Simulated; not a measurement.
**CH₄ClNOSi: molecular dynamics (part 1 of 2)**

CH₄ClNOSi, SMILES N[SiH]1OC1Cl, computed with RHF/def2-SVP.

It belongs to a series of runs on one base structure; here: dynamics from the start. Figures and captions count atoms from 1; the log counts them from 0 in places.

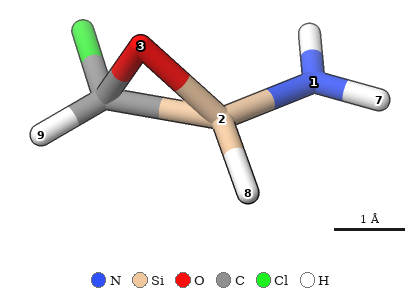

*The input geometry (stick view, seen at a tilt; atoms are numbered from 1 in the order of the input).*

## The input
```yaml
crystal:
  periodic: [false, false, false]
  atoms:
    - { symbol: "N", position_ang: [-0.420418, -0.743542, -1.39335] }
    - { symbol: Si, position_ang: [0.265666, -0.61114, 0.137053] }
    - { symbol: O, position_ang: [1.336326, 0.605572, 0.505026] }
    - { symbol: C, position_ang: [0.10048, 0.876798, 1.152925] }
    - { symbol: Cl, position_ang: [-0.741524, 2.313361, 0.49908] }
    - { symbol: H, position_ang: [-0.756418, 0.047049, -1.908432] }
    - { symbol: H, position_ang: [-0.447194, -1.596831, -1.913536] }
    - { symbol: H, position_ang: [0.56413, -1.936331, 0.678964] }
    - { symbol: H, position_ang: [0.187551, 0.998664, 2.225168] }
basis:
  gaussian: { orbitals: def2-SVP }
hamiltonian:
  xc: hf
md:
  timestep: 0.5
  n_steps: 150
  ensemble: nvt_langevin
  temperature: 700.0
  initial_velocities: maxwell_boltzmann
  seed: 446829
  friction: 0.02
scf:
  lower_state_search: "off"
```

Command:
```bash
dft run input.yaml --threads 1 --pin off --max-ram 2048MiB --backend cpu --events-out ev --progress --plain --runs-dir out
```

## Output
```
Engine: dft, x86_64-unknown-linux-gnu
Functional definition: HF
  exchange = exact_x
  correlation = 0
these checks for a lower state are left out or cut short: stability, starts, cluster_reference, orbital_swaps, neighbouring_geometries, increment
1025 factors; integrals over basis functions are off by at most 3.6e-4 eV
mean field evaluation 1: about -24964.8733 eV, gradient 4.0e1 eV
mean field evaluation 2: about -24964.9413 eV, gradient 4.0e1 eV
mean field evaluation 4: about -24968.4085 eV, gradient 3.8e0 eV
mean field evaluation 8: about -24968.4596 eV, gradient 7.9e-2 eV
mean field -24968.45960864 eV, -917.5739663877 hartree, gradient 7.2e-6 eV, S^2 0.000000; 0 other end points of the search recorded, 0 dependent functions left out
the calculation of the forces begins
reference -24968.45960864 eV, -917.5739663877 hartree; 28, 28 occupied and 70, 70 virtual orbitals, 1025 factors
md step     0: t =     0.00 fs  T =   622.2 K  F+E_penalty+E_count = -24968.45960864 eV  E_kin = 0.723856 eV  (22 SCF iters)
these checks for a lower state are left out or cut short: stability, starts, cluster_reference, orbital_swaps, neighbouring_geometries, increment
1025 factors; integrals over basis functions are off by at most 3.8e-4 eV
mean field evaluation 16: about -24968.4509 eV, gradient 2.0e-4 eV
mean field -24968.45088699 eV, -917.5736458731 hartree, gradient 1.8e-6 eV, S^2 0.000000; 0 other end points of the search recorded, 0 dependent functions left out
the calculation of the forces begins
reference -24968.45088699 eV, -917.5736458731 hartree; 28, 28 occupied and 70, 70 virtual orbitals, 1025 factors
md step     1: t =     0.50 fs  T =   608.9 K  F+E_penalty+E_count = -24968.45088699 eV  E_kin = 0.708386 eV  (26 SCF iters)
[... from here on the SCF iterations and repeated set-up lines of each step are left out, up to the last step ...]
md step     2: t =     1.00 fs  T =   586.6 K  F+E_penalty+E_count = -24968.42932728 eV  E_kin = 0.682432 eV  (26 SCF iters)
md step     3: t =     1.50 fs  T =   587.7 K  F+E_penalty+E_count = -24968.40353773 eV  E_kin = 0.683647 eV  (26 SCF iters)
md step     4: t =     2.00 fs  T =   572.3 K  F+E_penalty+E_count = -24968.37992751 eV  E_kin = 0.665779 eV  (26 SCF iters)
md step     5: t =     2.50 fs  T =   494.9 K  F+E_penalty+E_count = -24968.36189610 eV  E_kin = 0.575748 eV  (16 SCF iters)
md step     6: t =     3.00 fs  T =   418.1 K  F+E_penalty+E_count = -24968.35222885 eV  E_kin = 0.486424 eV  (18 SCF iters)
md step     7: t =     3.50 fs  T =   374.8 K  F+E_penalty+E_count = -24968.34817722 eV  E_kin = 0.436038 eV  (18 SCF iters)
md step     8: t =     4.00 fs  T =   416.9 K  F+E_penalty+E_count = -24968.34469318 eV  E_kin = 0.484965 eV  (19 SCF iters)
md step     9: t =     4.50 fs  T =   413.3 K  F+E_penalty+E_count = -24968.33753064 eV  E_kin = 0.480772 eV  (19 SCF iters)
md step    10: t =     5.00 fs  T =   404.5 K  F+E_penalty+E_count = -24968.32910963 eV  E_kin = 0.470614 eV  (19 SCF iters)
md step    11: t =     5.50 fs  T =   395.2 K  F+E_penalty+E_count = -24968.32238386 eV  E_kin = 0.459741 eV  (19 SCF iters)
md step    12: t =     6.00 fs  T =   372.1 K  F+E_penalty+E_count = -24968.31612691 eV  E_kin = 0.432827 eV  (20 SCF iters)
md step    13: t =     6.50 fs  T =   367.2 K  F+E_penalty+E_count = -24968.30898926 eV  E_kin = 0.427138 eV  (20 SCF iters)
md step    14: t =     7.00 fs  T =   359.2 K  F+E_penalty+E_count = -24968.29973032 eV  E_kin = 0.417835 eV  (19 SCF iters)
md step    15: t =     7.50 fs  T =   319.9 K  F+E_penalty+E_count = -24968.28929861 eV  E_kin = 0.372114 eV  (18 SCF iters)
md step    16: t =     8.00 fs  T =   306.5 K  F+E_penalty+E_count = -24968.27925948 eV  E_kin = 0.356518 eV  (19 SCF iters)
md step    17: t =     8.50 fs  T =   270.4 K  F+E_penalty+E_count = -24968.26815799 eV  E_kin = 0.314570 eV  (18 SCF iters)
md step    18: t =     9.00 fs  T =   298.3 K  F+E_penalty+E_count = -24968.25856403 eV  E_kin = 0.347012 eV  (19 SCF iters)
md step    19: t =     9.50 fs  T =   285.9 K  F+E_penalty+E_count = -24968.25073627 eV  E_kin = 0.332635 eV  (19 SCF iters)
md step    20: t =    10.00 fs  T =   298.6 K  F+E_penalty+E_count = -24968.24091384 eV  E_kin = 0.347382 eV  (20 SCF iters)
md step    21: t =    10.50 fs  T =   319.2 K  F+E_penalty+E_count = -24968.22466828 eV  E_kin = 0.371371 eV  (20 SCF iters)
md step    22: t =    11.00 fs  T =   296.1 K  F+E_penalty+E_count = -24968.20179612 eV  E_kin = 0.344476 eV  (20 SCF iters)
md step    23: t =    11.50 fs  T =   296.3 K  F+E_penalty+E_count = -24968.17797657 eV  E_kin = 0.344745 eV  (16 SCF iters)
md step    24: t =    12.00 fs  T =   289.2 K  F+E_penalty+E_count = -24968.15748230 eV  E_kin = 0.336476 eV  (16 SCF iters)
md step    25: t =    12.50 fs  T =   335.9 K  F+E_penalty+E_count = -24968.13993823 eV  E_kin = 0.390718 eV  (19 SCF iters)
md step    26: t =    13.00 fs  T =   328.6 K  F+E_penalty+E_count = -24968.11980597 eV  E_kin = 0.382298 eV  (19 SCF iters)
md step    27: t =    13.50 fs  T =   263.8 K  F+E_penalty+E_count = -24968.09531186 eV  E_kin = 0.306898 eV  (19 SCF iters)
md step    28: t =    14.00 fs  T =   227.8 K  F+E_penalty+E_count = -24968.06977271 eV  E_kin = 0.265009 eV  (20 SCF iters)
md step    29: t =    14.50 fs  T =   224.2 K  F+E_penalty+E_count = -24968.05242042 eV  E_kin = 0.260824 eV  (17 SCF iters)
md step    30: t =    15.00 fs  T =   224.8 K  F+E_penalty+E_count = -24968.04574378 eV  E_kin = 0.261551 eV  (17 SCF iters)
md step    31: t =    15.50 fs  T =   234.3 K  F+E_penalty+E_count = -24968.04744593 eV  E_kin = 0.272541 eV  (16 SCF iters)
md step    32: t =    16.00 fs  T =   285.9 K  F+E_penalty+E_count = -24968.04975506 eV  E_kin = 0.332641 eV  (26 SCF iters)
md step    33: t =    16.50 fs  T =   266.5 K  F+E_penalty+E_count = -24968.04841193 eV  E_kin = 0.310003 eV  (26 SCF iters)
md step    34: t =    17.00 fs  T =   251.4 K  F+E_penalty+E_count = -24968.04470757 eV  E_kin = 0.292462 eV  (19 SCF iters)
md step    35: t =    17.50 fs  T =   269.4 K  F+E_penalty+E_count = -24968.04463781 eV  E_kin = 0.313356 eV  (19 SCF iters)
md step    36: t =    18.00 fs  T =   278.4 K  F+E_penalty+E_count = -24968.06062351 eV  E_kin = 0.323850 eV  (20 SCF iters)
md step    37: t =    18.50 fs  T =   302.4 K  F+E_penalty+E_count = -24968.09338462 eV  E_kin = 0.351738 eV  (20 SCF iters)
md step    38: t =    19.00 fs  T =   337.7 K  F+E_penalty+E_count = -24968.13362197 eV  E_kin = 0.392846 eV  (26 SCF iters)
md step    39: t =    19.50 fs  T =   336.1 K  F+E_penalty+E_count = -24968.16726329 eV  E_kin = 0.390982 eV  (26 SCF iters)
md step    40: t =    20.00 fs  T =   377.5 K  F+E_penalty+E_count = -24968.18466436 eV  E_kin = 0.439198 eV  (26 SCF iters)
md step    41: t =    20.50 fs  T =   409.7 K  F+E_penalty+E_count = -24968.17997020 eV  E_kin = 0.476663 eV  (26 SCF iters)
md step    42: t =    21.00 fs  T =   340.3 K  F+E_penalty+E_count = -24968.15754003 eV  E_kin = 0.395909 eV  (26 SCF iters)
md step    43: t =    21.50 fs  T =   314.4 K  F+E_penalty+E_count = -24968.13749066 eV  E_kin = 0.365789 eV  (19 SCF iters)
md step    44: t =    22.00 fs  T =   265.7 K  F+E_penalty+E_count = -24968.13602035 eV  E_kin = 0.309138 eV  (15 SCF iters)
md step    45: t =    22.50 fs  T =   272.9 K  F+E_penalty+E_count = -24968.15749198 eV  E_kin = 0.317508 eV  (16 SCF iters)
md step    46: t =    23.00 fs  T =   374.6 K  F+E_penalty+E_count = -24968.19134007 eV  E_kin = 0.435817 eV  (26 SCF iters)
md step    47: t =    23.50 fs  T =   376.6 K  F+E_penalty+E_count = -24968.21600859 eV  E_kin = 0.438142 eV  (26 SCF iters)
md step    48: t =    24.00 fs  T =   347.1 K  F+E_penalty+E_count = -24968.21740358 eV  E_kin = 0.403835 eV  (26 SCF iters)
md step    49: t =    24.50 fs  T =   340.1 K  F+E_penalty+E_count = -24968.19761292 eV  E_kin = 0.395705 eV  (26 SCF iters)
md step    50: t =    25.00 fs  T =   329.4 K  F+E_penalty+E_count = -24968.16497509 eV  E_kin = 0.383252 eV  (26 SCF iters)
md step    51: t =    25.50 fs  T =   288.0 K  F+E_penalty+E_count = -24968.13479854 eV  E_kin = 0.335044 eV  (17 SCF iters)
md step    52: t =    26.00 fs  T =   281.2 K  F+E_penalty+E_count = -24968.11650284 eV  E_kin = 0.327183 eV  (16 SCF iters)
md step    53: t =    26.50 fs  T =   298.4 K  F+E_penalty+E_count = -24968.10859474 eV  E_kin = 0.347121 eV  (16 SCF iters)
md step    54: t =    27.00 fs  T =   322.7 K  F+E_penalty+E_count = -24968.11172866 eV  E_kin = 0.375372 eV  (16 SCF iters)
md step    55: t =    27.50 fs  T =   320.6 K  F+E_penalty+E_count = -24968.12166788 eV  E_kin = 0.372973 eV  (16 SCF iters)
md step    56: t =    28.00 fs  T =   339.9 K  F+E_penalty+E_count = -24968.12897027 eV  E_kin = 0.395440 eV  (26 SCF iters)
md step    57: t =    28.50 fs  T =   334.4 K  F+E_penalty+E_count = -24968.12642033 eV  E_kin = 0.389040 eV  (26 SCF iters)
md step    58: t =    29.00 fs  T =   319.0 K  F+E_penalty+E_count = -24968.12043646 eV  E_kin = 0.371109 eV  (18 SCF iters)
md step    59: t =    29.50 fs  T =   298.8 K  F+E_penalty+E_count = -24968.11809044 eV  E_kin = 0.347661 eV  (18 SCF iters)
md step    60: t =    30.00 fs  T =   311.8 K  F+E_penalty+E_count = -24968.12413248 eV  E_kin = 0.362721 eV  (18 SCF iters)
md step    61: t =    30.50 fs  T =   350.7 K  F+E_penalty+E_count = -24968.13414536 eV  E_kin = 0.408035 eV  (19 SCF iters)
md step    62: t =    31.00 fs  T =   361.0 K  F+E_penalty+E_count = -24968.13900236 eV  E_kin = 0.419968 eV  (26 SCF iters)
md step    63: t =    31.50 fs  T =   346.6 K  F+E_penalty+E_count = -24968.13877405 eV  E_kin = 0.403238 eV  (26 SCF iters)
md step    64: t =    32.00 fs  T =   387.9 K  F+E_penalty+E_count = -24968.13574500 eV  E_kin = 0.451291 eV  (26 SCF iters)
md step    65: t =    32.50 fs  T =   359.4 K  F+E_penalty+E_count = -24968.12731169 eV  E_kin = 0.418092 eV  (26 SCF iters)
md step    66: t =    33.00 fs  T =   328.9 K  F+E_penalty+E_count = -24968.11893208 eV  E_kin = 0.382598 eV  (18 SCF iters)
md step    67: t =    33.50 fs  T =   326.3 K  F+E_penalty+E_count = -24968.12063099 eV  E_kin = 0.379616 eV  (17 SCF iters)
md step    68: t =    34.00 fs  T =   308.6 K  F+E_penalty+E_count = -24968.14049645 eV  E_kin = 0.359039 eV  (18 SCF iters)
md step    69: t =    34.50 fs  T =   324.4 K  F+E_penalty+E_count = -24968.17236617 eV  E_kin = 0.377334 eV  (19 SCF iters)
md step    70: t =    35.00 fs  T =   338.3 K  F+E_penalty+E_count = -24968.20246220 eV  E_kin = 0.393556 eV  (19 SCF iters)
md step    71: t =    35.50 fs  T =   359.6 K  F+E_penalty+E_count = -24968.21926231 eV  E_kin = 0.418331 eV  (26 SCF iters)
md step    72: t =    36.00 fs  T =   378.2 K  F+E_penalty+E_count = -24968.21867666 eV  E_kin = 0.439922 eV  (26 SCF iters)
md step    73: t =    36.50 fs  T =   366.1 K  F+E_penalty+E_count = -24968.20191959 eV  E_kin = 0.425888 eV  (26 SCF iters)
md step    74: t =    37.00 fs  T =   382.7 K  F+E_penalty+E_count = -24968.17670088 eV  E_kin = 0.445166 eV  (26 SCF iters)
md step    75: t =    37.50 fs  T =   309.5 K  F+E_penalty+E_count = -24968.15581341 eV  E_kin = 0.360048 eV  (19 SCF iters)
md step    76: t =    38.00 fs  T =   331.0 K  F+E_penalty+E_count = -24968.15256010 eV  E_kin = 0.385037 eV  (20 SCF iters)
md step    77: t =    38.50 fs  T =   403.3 K  F+E_penalty+E_count = -24968.16665453 eV  E_kin = 0.469166 eV  (20 SCF iters)
md step    78: t =    39.00 fs  T =   418.9 K  F+E_penalty+E_count = -24968.19228954 eV  E_kin = 0.487313 eV  (19 SCF iters)
md step    79: t =    39.50 fs  T =   487.8 K  F+E_penalty+E_count = -24968.21814808 eV  E_kin = 0.567474 eV  (26 SCF iters)
md step    80: t =    40.00 fs  T =   526.0 K  F+E_penalty+E_count = -24968.23359683 eV  E_kin = 0.611967 eV  (26 SCF iters)
md step    81: t =    40.50 fs  T =   504.9 K  F+E_penalty+E_count = -24968.22735963 eV  E_kin = 0.587380 eV  (26 SCF iters)
md step    82: t =    41.00 fs  T =   457.3 K  F+E_penalty+E_count = -24968.20094998 eV  E_kin = 0.531946 eV  (26 SCF iters)
md step    83: t =    41.50 fs  T =   420.3 K  F+E_penalty+E_count = -24968.16971187 eV  E_kin = 0.488985 eV  (26 SCF iters)
md step    84: t =    42.00 fs  T =   342.7 K  F+E_penalty+E_count = -24968.14388312 eV  E_kin = 0.398646 eV  (19 SCF iters)
md step    85: t =    42.50 fs  T =   380.7 K  F+E_penalty+E_count = -24968.13276879 eV  E_kin = 0.442857 eV  (18 SCF iters)
md step    86: t =    43.00 fs  T =   379.9 K  F+E_penalty+E_count = -24968.13937087 eV  E_kin = 0.441959 eV  (19 SCF iters)
md step    87: t =    43.50 fs  T =   437.0 K  F+E_penalty+E_count = -24968.15352070 eV  E_kin = 0.508358 eV  (19 SCF iters)
md step    88: t =    44.00 fs  T =   484.4 K  F+E_penalty+E_count = -24968.16774229 eV  E_kin = 0.563556 eV  (26 SCF iters)
md step    89: t =    44.50 fs  T =   535.0 K  F+E_penalty+E_count = -24968.17569556 eV  E_kin = 0.622409 eV  (26 SCF iters)
md step    90: t =    45.00 fs  T =   482.6 K  F+E_penalty+E_count = -24968.16871877 eV  E_kin = 0.561446 eV  (26 SCF iters)
md step    91: t =    45.50 fs  T =   456.3 K  F+E_penalty+E_count = -24968.15074190 eV  E_kin = 0.530787 eV  (26 SCF iters)
md step    92: t =    46.00 fs  T =   440.3 K  F+E_penalty+E_count = -24968.13119992 eV  E_kin = 0.512212 eV  (26 SCF iters)
md step    93: t =    46.50 fs  T =   452.2 K  F+E_penalty+E_count = -24968.11218059 eV  E_kin = 0.526030 eV  (26 SCF iters)
md step    94: t =    47.00 fs  T =   392.2 K  F+E_penalty+E_count = -24968.10489622 eV  E_kin = 0.456297 eV  (26 SCF iters)
md step    95: t =    47.50 fs  T =   422.9 K  F+E_penalty+E_count = -24968.11472335 eV  E_kin = 0.491964 eV  (26 SCF iters)
md step    96: t =    48.00 fs  T =   447.2 K  F+E_penalty+E_count = -24968.13311177 eV  E_kin = 0.520220 eV  (26 SCF iters)
md step    97: t =    48.50 fs  T =   452.9 K  F+E_penalty+E_count = -24968.14792654 eV  E_kin = 0.526836 eV  (26 SCF iters)
md step    98: t =    49.00 fs  T =   466.0 K  F+E_penalty+E_count = -24968.14772235 eV  E_kin = 0.542114 eV  (26 SCF iters)
md step    99: t =    49.50 fs  T =   445.4 K  F+E_penalty+E_count = -24968.13618229 eV  E_kin = 0.518099 eV  (26 SCF iters)
md step   100: t =    50.00 fs  T =   472.1 K  F+E_penalty+E_count = -24968.12117289 eV  E_kin = 0.549264 eV  (26 SCF iters)
md step   101: t =    50.50 fs  T =   440.7 K  F+E_penalty+E_count = -24968.10619199 eV  E_kin = 0.512687 eV  (26 SCF iters)
md step   102: t =    51.00 fs  T =   437.2 K  F+E_penalty+E_count = -24968.08987354 eV  E_kin = 0.508636 eV  (26 SCF iters)
md step   103: t =    51.50 fs  T =   442.0 K  F+E_penalty+E_count = -24968.07545256 eV  E_kin = 0.514153 eV  (26 SCF iters)
md step   104: t =    52.00 fs  T =   436.3 K  F+E_penalty+E_count = -24968.06153852 eV  E_kin = 0.507590 eV  (26 SCF iters)
md step   105: t =    52.50 fs  T =   455.1 K  F+E_penalty+E_count = -24968.04931091 eV  E_kin = 0.529449 eV  (26 SCF iters)
md step   106: t =    53.00 fs  T =   407.3 K  F+E_penalty+E_count = -24968.04145690 eV  E_kin = 0.473841 eV  (26 SCF iters)
md step   107: t =    53.50 fs  T =   451.0 K  F+E_penalty+E_count = -24968.03724774 eV  E_kin = 0.524715 eV  (26 SCF iters)
md step   108: t =    54.00 fs  T =   433.6 K  F+E_penalty+E_count = -24968.04210667 eV  E_kin = 0.504413 eV  (26 SCF iters)
md step   109: t =    54.50 fs  T =   463.1 K  F+E_penalty+E_count = -24968.06054187 eV  E_kin = 0.538694 eV  (26 SCF iters)
md step   110: t =    55.00 fs  T =   527.5 K  F+E_penalty+E_count = -24968.09060719 eV  E_kin = 0.613673 eV  (26 SCF iters)
md step   111: t =    55.50 fs  T =   514.6 K  F+E_penalty+E_count = -24968.11988564 eV  E_kin = 0.598673 eV  (26 SCF iters)
md step   112: t =    56.00 fs  T =   502.5 K  F+E_penalty+E_count = -24968.13564882 eV  E_kin = 0.584582 eV  (26 SCF iters)
md step   113: t =    56.50 fs  T =   481.1 K  F+E_penalty+E_count = -24968.13083282 eV  E_kin = 0.559679 eV  (26 SCF iters)
md step   114: t =    57.00 fs  T =   449.8 K  F+E_penalty+E_count = -24968.10434724 eV  E_kin = 0.523243 eV  (26 SCF iters)
md step   115: t =    57.50 fs  T =   432.0 K  F+E_penalty+E_count = -24968.06683773 eV  E_kin = 0.502510 eV  (26 SCF iters)
md step   116: t =    58.00 fs  T =   407.5 K  F+E_penalty+E_count = -24968.03906802 eV  E_kin = 0.474077 eV  (26 SCF iters)
md step   117: t =    58.50 fs  T =   440.4 K  F+E_penalty+E_count = -24968.03149539 eV  E_kin = 0.512342 eV  (18 SCF iters)
md step   118: t =    59.00 fs  T =   401.2 K  F+E_penalty+E_count = -24968.04194634 eV  E_kin = 0.466752 eV  (20 SCF iters)
md step   119: t =    59.50 fs  T =   410.9 K  F+E_penalty+E_count = -24968.06877571 eV  E_kin = 0.478006 eV  (20 SCF iters)
md step   120: t =    60.00 fs  T =   469.6 K  F+E_penalty+E_count = -24968.10676907 eV  E_kin = 0.546310 eV  (26 SCF iters)
md step   121: t =    60.50 fs  T =   487.4 K  F+E_penalty+E_count = -24968.14157586 eV  E_kin = 0.566969 eV  (26 SCF iters)
md step   122: t =    61.00 fs  T =   559.3 K  F+E_penalty+E_count = -24968.16390608 eV  E_kin = 0.650682 eV  (26 SCF iters)
md step   123: t =    61.50 fs  T =   602.2 K  F+E_penalty+E_count = -24968.16723374 eV  E_kin = 0.700534 eV  (26 SCF iters)
md step   124: t =    62.00 fs  T =   564.9 K  F+E_penalty+E_count = -24968.14436224 eV  E_kin = 0.657212 eV  (26 SCF iters)
md step   125: t =    62.50 fs  T =   534.1 K  F+E_penalty+E_count = -24968.10110660 eV  E_kin = 0.621311 eV  (26 SCF iters)
md step   126: t =    63.00 fs  T =   503.4 K  F+E_penalty+E_count = -24968.05735678 eV  E_kin = 0.585617 eV  (26 SCF iters)
md step   127: t =    63.50 fs  T =   560.8 K  F+E_penalty+E_count = -24968.03482433 eV  E_kin = 0.652400 eV  (19 SCF iters)
md step   128: t =    64.00 fs  T =   561.2 K  F+E_penalty+E_count = -24968.03166345 eV  E_kin = 0.652820 eV  (26 SCF iters)
md step   129: t =    64.50 fs  T =   560.0 K  F+E_penalty+E_count = -24968.03653110 eV  E_kin = 0.651464 eV  (26 SCF iters)
md step   130: t =    65.00 fs  T =   574.0 K  F+E_penalty+E_count = -24968.03736624 eV  E_kin = 0.667718 eV  (26 SCF iters)
md step   131: t =    65.50 fs  T =   601.6 K  F+E_penalty+E_count = -24968.02928957 eV  E_kin = 0.699811 eV  (26 SCF iters)
md step   132: t =    66.00 fs  T =   598.3 K  F+E_penalty+E_count = -24968.01044282 eV  E_kin = 0.695977 eV  (26 SCF iters)
md step   133: t =    66.50 fs  T =   552.3 K  F+E_penalty+E_count = -24967.98541895 eV  E_kin = 0.642525 eV  (26 SCF iters)
md step   134: t =    67.00 fs  T =   580.0 K  F+E_penalty+E_count = -24967.95790656 eV  E_kin = 0.674740 eV  (26 SCF iters)
md step   135: t =    67.50 fs  T =   597.9 K  F+E_penalty+E_count = -24967.92772553 eV  E_kin = 0.695615 eV  (26 SCF iters)
md step   136: t =    68.00 fs  T =   601.5 K  F+E_penalty+E_count = -24967.90026512 eV  E_kin = 0.699762 eV  (26 SCF iters)
md step   137: t =    68.50 fs  T =   594.7 K  F+E_penalty+E_count = -24967.88132413 eV  E_kin = 0.691799 eV  (26 SCF iters)
md step   138: t =    69.00 fs  T =   628.7 K  F+E_penalty+E_count = -24967.86701144 eV  E_kin = 0.731382 eV  (26 SCF iters)
md step   139: t =    69.50 fs  T =   628.1 K  F+E_penalty+E_count = -24967.85322363 eV  E_kin = 0.730642 eV  (26 SCF iters)
md step   140: t =    70.00 fs  T =   601.5 K  F+E_penalty+E_count = -24967.84560957 eV  E_kin = 0.699770 eV  (26 SCF iters)
md step   141: t =    70.50 fs  T =   711.4 K  F+E_penalty+E_count = -24967.84147668 eV  E_kin = 0.827548 eV  (26 SCF iters)
md step   142: t =    71.00 fs  T =   718.4 K  F+E_penalty+E_count = -24967.83510258 eV  E_kin = 0.835691 eV  (26 SCF iters)
md step   143: t =    71.50 fs  T =   730.0 K  F+E_penalty+E_count = -24967.82808101 eV  E_kin = 0.849220 eV  (26 SCF iters)
md step   144: t =    72.00 fs  T =   712.6 K  F+E_penalty+E_count = -24967.82708321 eV  E_kin = 0.828991 eV  (26 SCF iters)
md step   145: t =    72.50 fs  T =   694.4 K  F+E_penalty+E_count = -24967.83172457 eV  E_kin = 0.807859 eV  (26 SCF iters)
md step   146: t =    73.00 fs  T =   686.0 K  F+E_penalty+E_count = -24967.83959696 eV  E_kin = 0.798064 eV  (26 SCF iters)
md step   147: t =    73.50 fs  T =   692.1 K  F+E_penalty+E_count = -24967.84724775 eV  E_kin = 0.805176 eV  (26 SCF iters)
md step   148: t =    74.00 fs  T =   696.3 K  F+E_penalty+E_count = -24967.85070738 eV  E_kin = 0.810088 eV  (26 SCF iters)
md step   149: t =    74.50 fs  T =   698.2 K  F+E_penalty+E_count = -24967.84794571 eV  E_kin = 0.812230 eV  (26 SCF iters)
these checks for a lower state are left out or cut short: stability, starts, cluster_reference, orbital_swaps, neighbouring_geometries, increment
1025 factors; integrals over basis functions are off by at most 4.6e-4 eV
mean field -24967.84694363 eV, -917.5514513638 hartree, gradient 1.6e-6 eV, S^2 0.000000; 0 other end points of the search recorded, 0 dependent functions left out
the calculation of the forces begins
reference -24967.84694363 eV, -917.5514513638 hartree; 28, 28 occupied and 70, 70 virtual orbitals, 1025 factors
md step   150: t =    75.00 fs  T =   678.9 K  F+E_penalty+E_count = -24967.84694363 eV  E_kin = 0.789775 eV  (26 SCF iters)
```

Run time: the run behind this (9 atoms in its input) needed 8.8 min of wall time on one thread of Intel Xeon Platinum 8259CL (Skylake/Cascade Lake), with a peak memory of 0.2 GiB. The host was shared, so the time is rough. The program was a development build.
